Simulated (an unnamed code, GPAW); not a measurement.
# Ballistic transport through an Al chain with one Ag atom in line, from relaxation to T(E), part 2 of 4

How well does an Al chain with one Ag atom in line conduct once its atoms have relaxed, and how much do cheaper levels lose?

GPAW 26.7.0 and the unnamed code; unnamed-code plane waves; relaxation of the junction with the lead ends held (the session's first sound run).

So far. Step 2 (Relaxation): The relaxation lowered the energy of the cell by 0.155 eV.

## 3. Plane waves, PBE

A plane-wave run comes first: its basis does not favour the atoms, so it serves as the reference for the orbital bases.

This step: unnamed-code plane waves; Landauer transmission by layers, zero bias (unnamed code).

input.yaml reads:

```yaml
crystal:
  lattice:
    - [9.0, 0.0, 0.0]
    - [0.0, 9.0, 0.0]
    - [0.0, 0.0, 36.2024]
  atoms:
    - { symbol: Al, position: [0.5, 0.5, 0.0331469737] }
    - { symbol: Al, position: [0.5, 0.5, 0.099440921] }
    - { symbol: Al, position: [0.5, 0.5, 0.1657348684] }
    - { symbol: Al, position: [0.5, 0.5, 0.2320288158] }
    - { symbol: Al, position: [0.5, 0.5, 0.2983227631] }
    - { symbol: Al, position: [0.4193834666, 0.4359852769, 0.3622275848] }
    - { symbol: Al, position: [0.4908374232, 0.493061922, 0.4297854222] }
    - { symbol: Ag, position: [0.498256129, 0.4988743428, 0.5001705827] }
    - { symbol: Al, position: [0.4900694079, 0.4924251422, 0.5705308814] }
    - { symbol: Al, position: [0.4177132619, 0.4345013711, 0.6380002872] }
    - { symbol: Al, position: [0.5, 0.5, 0.7016772369] }
    - { symbol: Al, position: [0.5, 0.5, 0.7679711842] }
    - { symbol: Al, position: [0.5, 0.5, 0.8342651316] }
    - { symbol: Al, position: [0.5, 0.5, 0.900559079] }
    - { symbol: Al, position: [0.5, 0.5, 0.9668530263] }
kpoints:
  mp_grid: { grid: [1, 1, 2] }
hamiltonian:
  xc: pbe
scf:
  occupations: { method: fermi_dirac, width: 0.1 }
output:
  transmission:
    leads: [[0, 1]]
    e_range: [-2, 2]
    de: 0.025
    kmesh: [1, 1]
    reduced_basis: true
  write_potential: true
  write_density: true
  volumetric_format: npy
  elf: true
```

The run is started by

```sh
> dft run input.yaml --threads 4 --pin off --max-ram 8192MiB --backend cpu --events-out ev --progress --plain --runs-dir out
```

Numbers of over 12 decimals in the logs are rounded to 6 here.

Log:

```text
[...]
Crystal: 15 atoms, lattice volume = 2932.394 Å³
Basis set: ecut = 420 eV, 57341 PW (Γ)
Bands: 46, of which v1, the nominal top of the filled ones, is band 31 counted from 1 (30 counted from 0)
Symmetry: 1 space group operations
[...]
k-points: 2
[...]
SCF iter   1: F=—  HF=-15088.726769 eV  |F-HF|=—  |Δ(HF+E_count)|=         —  Δρ=2.39e-3  dr2=2.54e0  ethr=1.77e-3  ⟨swp⟩=10.5  Hψ=521  notcnv=0
[...]
SCF iter  11: F=-15088.579425 eV  HF=-15088.579425 eV  |F-HF|=8.91e-10  |Δ(HF+E_count)|=   1.99e-8  Δρ=2.39e-7  dr2=5.16e-9  ethr=1.64e-10  ⟨swp⟩=2.0  Hψ=153  notcnv=0
SCF 1 converged in 11 iterations: F = -15088.579425 eV  dr2 = 5.16e-9
[...]
transmission: 45 of 270 steps passed
transmission: 90 of 270 steps passed
[...]
transmission: 270 of 270 steps passed
WARN: The output density's exchange-correlation potential varies sharply where the density is thin. Do not read a vacuum level from v_tot or v_xc, or from such a field of the output density. On a cell that repeats whose density bears no net charge and no dipole along the vacuum's axis use v_es (v_loc + v_h of the components); under efield.dipole_correction with no amplitude use v_es + v_field, which holds any externa [...]
SCF converged after 11 iterations
Free energy (F): -15088.579425 eV
[...]
Internal energy: -15087.885785 eV  (E = F + TS)
E sigma→0 (E₀):  -15088.232605 eV
Entropy (-TS):   -0.693640 eV (-46.243 meV/atom)
Fermi energy:    -2.947073 eV
[...]
--- Band table (eV) ---
  k-point 0: bands = [... 27 lower, -3.2094, -3.1960, -3.0683, -2.8973, -2.8367, -2.7947, -2.7116, -2.3280, ... 11 higher]
  k-point 1: bands = [... 27 lower, -3.2064, -3.0849, -3.0449, -3.0353, -2.9074, -2.6453, -2.6065, -2.4852, ... 11 higher]
--- Transmission ---
  basis      : 717 plane waves across, 45 finite elements along
  points     : 1, standing for a mesh of 1 x 1
  filling    : by the input's occupations and mesh, since the crystals that have channels conduct as metals do. If one of these is a semiconductor, that mesh has misplaced its level
  energies   : 161 from -2.000000 to 2.000000 eV about the Fermi level, 0.025000 eV apart; the leads are filled to 0.000000 eV, and channels, transmission and decay are at 0.000000 eV
  crystal 0  : Al1, at the sites [0, 1], period 2.4000 Å, over 24.00 Å; its Hamiltonian steps by up to 11.1 meV
    offset         : up to 0.0000 Å between an atom of the period and one for which it stands
    filled         : 19.4 meV over the level at which it is neutral
    channels       : 2.000000e0 a spin
    conductance    : 1.9131e14 S/m² at 300 K; may be off by some 0.0 % by where its bands' edges are placed, 0.0 % from the distance to neutral
  junction   : crystal 0 to crystal 0, 0.70 to 34.50 Å
    transmission   : 9.577253e-1 a spin
    error estimate : 3.640176e-4 a spin from the reduction of the transverse basis, at the most 2.398824e-3 at -0.325000 eV
    conductance    : 9.1664e13 S/m² at 300 K (9.1664e13 on every other energy)
    error estimate : 0.0 % from the energy spacing and 0.0 % from band edges of the leads and from resonances (wavevectors taken as independent; lower de), 0.1 % from the reduction of the transverse basis, 0.4 % from the steps of its leads' Hamiltonians or their offsets (lay more layers), 0.3 % from the distance to neutral
    resistance     : 5.6823e-3 Ω µm² beyond half of each lead's own
```

The job ended after 41 s (4 threads of Intel Xeon 6975P-C (Granite Rapids), shared host; peak memory 2.3 GiB).

Numbers from this step:

| Property | Result |
| --- | --- |
| free energy | -15088.5794 eV |
| lead level | 0 eV from the Fermi level |
| transmission at the Fermi level (one spin) | 0.9577 |
| open channels of the lead at the Fermi level (one spin) | 2 |
| step of the potential along the lead | 11.1 meV |
| offset of the lead | 0 Å |
| filling of the lead less its bulk value, in size | 19.4 meV |
| conductance | 0.9583 G₀ |

One spin. Table of transmission, zone mean by energy, zero at the Fermi level:

```
energy (eV)  transmission, zone mean
    -2.0000                    0.215
    -1.7500                    0.351
    -1.5000                    0.643
    -1.3250                    0.999
    -1.2500                        0
    -1.0000                        0
    -0.7500                        0
    -0.5000                        0
    -0.3000                     1.01
    -0.2500                    0.999
     0.0000                    0.958
     0.2500                    0.918
     0.5000                    0.818
     0.7500                     1.00
     1.0000                     1.39
     1.2500                     1.44
     1.5000                     1.56
     1.7500                     1.75
     2.0000                     1.94
```

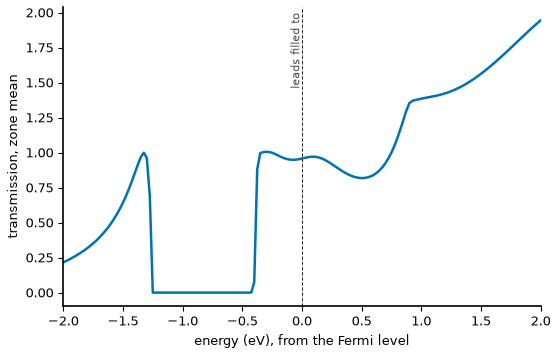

Transmission, zone mean against energy.

One spin. The open channels, zone mean by energy, zero at the Fermi level:

```
energy (eV)  open channels, zone mean
     -2.000                         1
     -1.500                         1
     -1.000                         0
     -0.500                         0
      0.000                         2
      0.500                         2
      1.000                         3
      1.500                         3
      2.000                         3
```

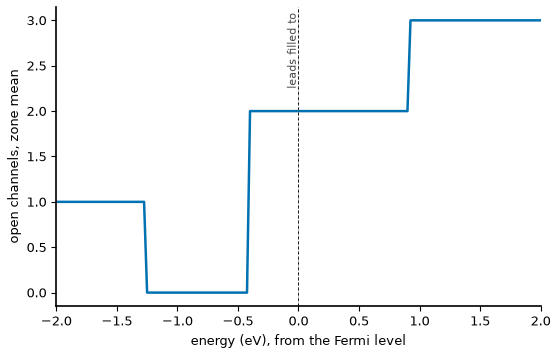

Open channels, zone mean, plotted against energy.

Crystal 0, spin -, k parallel (0, 0); distinct values, listed up to 1.5 1/Å. The Im kz of the slowest decaying states by energy, zero at the Fermi level:

```
energy (eV)  decay 1 (Å⁻¹)  decay 2 (Å⁻¹)  decay 3 (Å⁻¹)  decay 4 (Å⁻¹)
     -2.000          0.670          0.671           1.15           1.26
     -1.500          0.556          0.556           1.09           1.21
     -1.000         0.0805          0.410          0.411           1.03
     -0.500          0.117          0.166          0.167          0.965
      0.000          0.119          0.894           1.03           1.12
      0.500         0.0926          0.817          0.966           1.06
      1.000          0.732          0.896          0.994           1.08
      1.500          0.636          0.819          0.925           1.02
      2.000          0.521          0.734          0.851          0.950
```

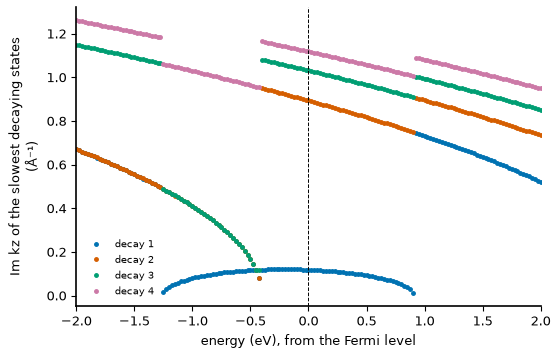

Im kz of the slowest decaying states, plotted against energy.

Crystal 0, spin -, k parallel (0, 0). Re kz of states that move upwards against energy, zero at the Fermi level:

```
energy (eV)  channel 1 (Å⁻¹)  channel 2 (Å⁻¹)  channel 3 (Å⁻¹)
     -2.000             1.13                -                -
     -1.800             1.17                -                -
     -1.600             1.20                -                -
     -1.400             1.24                -                -
     -1.200                -                -                -
     -1.000                -                -                -
     -0.800                -                -                -
     -0.600                -                -                -
     -0.400           0.0164           0.0234                -
     -0.200            0.238            0.238                -
      0.000            0.336            0.336                -
      0.200            0.411            0.412                -
      0.400            0.475            0.475                -
      0.600            0.531            0.531                -
      0.800            0.581            0.582                -
      1.000            -1.26            0.628            0.628
      1.200            -1.22            0.671            0.672
      1.400            -1.19            0.712            0.712
      1.600            -1.16            0.751            0.751
      1.800            -1.13            0.787            0.787
      2.000            -1.11            0.822            0.823
```

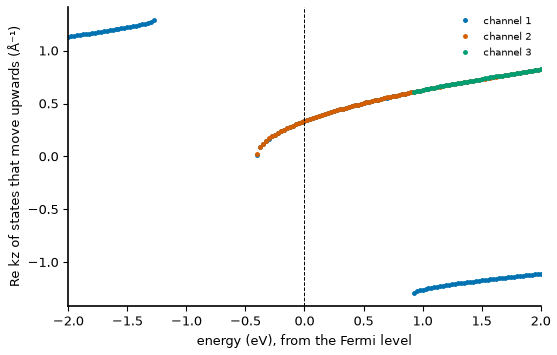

Re kz of states that move upwards against energy.

The electrostatic potential energy of an electron (with the applied field's), less the Fermi level, planar mean oscillates, so the rows of the table below give means over windows of 2.38 Å about each position, cut where the curve ends. Its maxima inside the range that stand out by 2 % of the span (Å: eV): 2.4: 3.83, 4.8: 3.83, 7.2: 3.81, 9.5: 3.79, 11.9: 3.70, 14.3: 3.56, 16.8: 3.62, 19.4: 3.62, 21.9: 3.56, 24.3: 3.70, 26.7: 3.79, 29.1: 3.81, 31.4: 3.83, 33.8: 3.83. Its first 14 minima: 1.2: 3.03, 3.6: 3.03, 6.0: 3.02, 8.3: 3.00, 10.7: 3.01, 13.3: 2.93, 15.5: 2.63, 18.2: 2.44, 20.7: 2.63, 22.9: 2.93, 25.5: 3.01, 27.9: 3.00, 30.2: 3.02, 32.6: 3.03.

Table of electrostatic potential energy of an electron (with the applied field's), less the Fermi level, planar mean by z; means over each step:

```
z (Å)  electrostatic potential energy of an electron (with the applied field's), less the Fermi level, planar mean (eV)
 1.19                                                                                                              3.37
 3.57                                                                                                              3.37
 5.95                                                                                                              3.36
 8.33                                                                                                              3.34
10.71                                                                                                              3.33
13.09                                                                                                              3.23
15.47                                                                                                              3.01
17.85                                                                                                              3.02
20.23                                                                                                              3.05
22.61                                                                                                              3.20
24.99                                                                                                              3.30
27.37                                                                                                              3.34
29.75                                                                                                              3.36
32.13                                                                                                              3.37
34.51                                                                                                              3.37
```

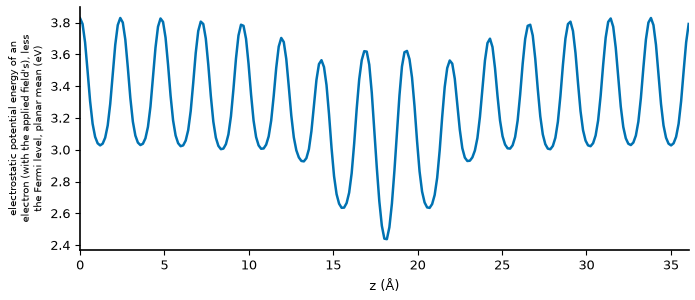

Electrostatic potential energy of an electron (with the applied field's), less the Fermi level, planar mean, plotted against z.

Valence density, planar mean against z:

```
z (Å)  valence density, planar mean (e/Å³)
    0                               0.0176
    2                               0.0170
    4                               0.0142
    6                               0.0127
    8                               0.0140
   10                               0.0167
   12                               0.0182
   14                               0.0167
   16                               0.0132
   18                                0.224
   20                               0.0143
   22                               0.0165
   24                               0.0181
   26                               0.0154
   28                               0.0129
   30                               0.0131
   32                               0.0158
   34                               0.0176
   36                               0.0175
```

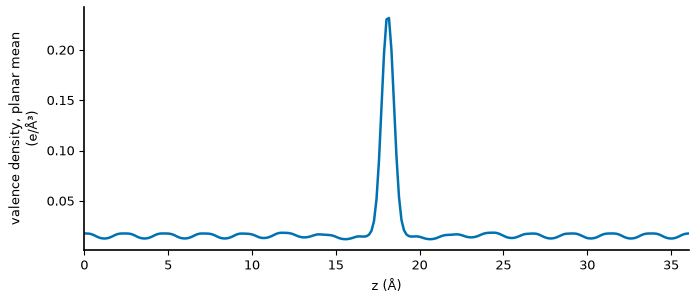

Valence density, planar mean against z.

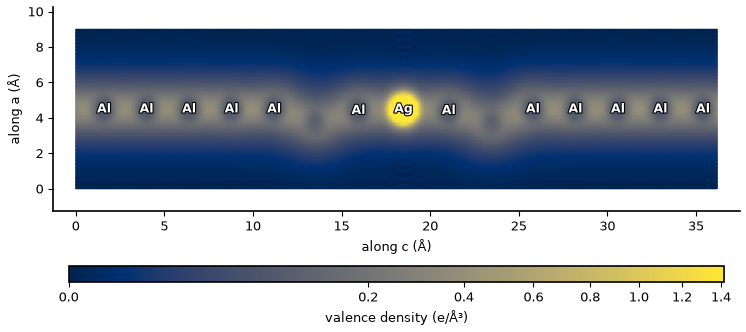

Valence density in the ca plane at fractional y = 0.492, with atoms of Al and Ag within 0.2 Å of it. It is the smooth field of the valence electrons, not physical close to the nuclei. The colour scale is stretched toward low values.

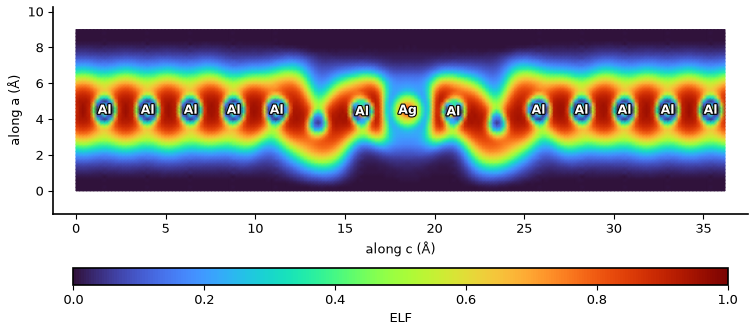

ELF in the ca plane at fractional y = 0.492, with atoms of Al and Ag within 0.2 Å of it. It is the smooth field of the valence electrons, not physical close to the nuclei.

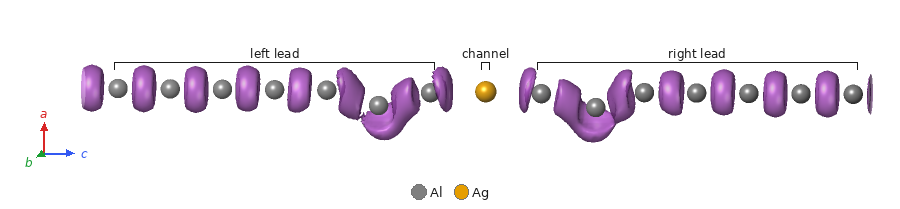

Surface of ELF = 0.85.

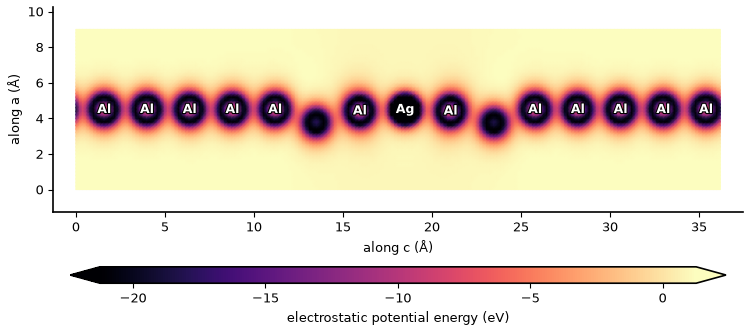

Electrostatic potential energy in the ca plane at fractional y = 0.492, with atoms of Al and Ag within 0.2 Å of it. With pseudopotentials it is smooth inside the atoms' cores, unlike the true potential.

T at the Fermi level is 0.958 of 2 open channels a spin.

[end of part 2 of 4]

[Logs are printed without paths, hosts, clocks, repeated set-up lines and the standing remarks that a program may print on its own settings, such as how far it seeks lower states.]

[Hosts, paths, dates, database ids (printed as entryN), source tags and the programs' standing remarks are cut or masked in the printed files.]
